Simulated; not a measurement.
# Atoms in SnO

SnO, tetragonal, space group P4/mmm (No. 123), with a = 3.232 Å and c = 2.981 Å. This is the relaxed structure, by PBEsol.

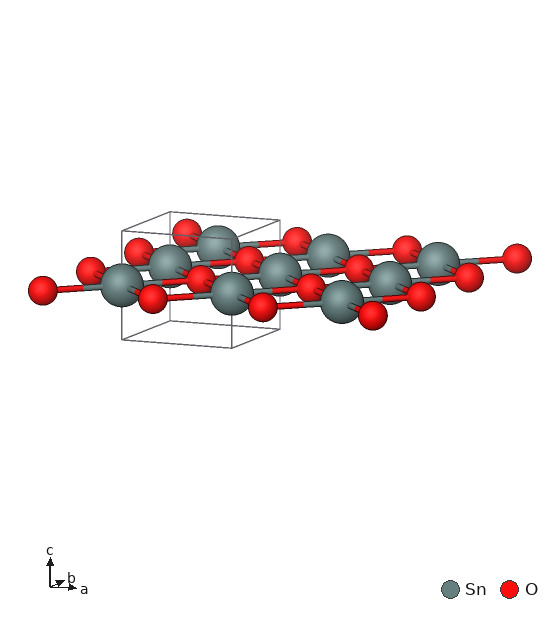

Thin lines mark the conventional cell. Atoms beyond the cell are drawn where they complete the neighbours of those inside.

## Questions

1. By how many O atoms is Sn surrounded, and in which shape?
2. And seen from O: to which atoms is it bound?
3. Which formula do these two numbers give?

## Answers

1. Four O, in a flat square, 2.29 Å away.
2. To four Sn.
3. Each Sn has 4 bonds to O and each O has 4 to Sn, so there is 4/4 = 1 O for each Sn: SnO.

The structure was constructed for the calculation and doesn't come from an experiment.

Run time: 23 s on 4 threads of Arm Neoverse V2, shared host (cell relaxation, PBEsol, SnO, 2 atoms, k-mesh 12×12×12, cutoff 420 eV).
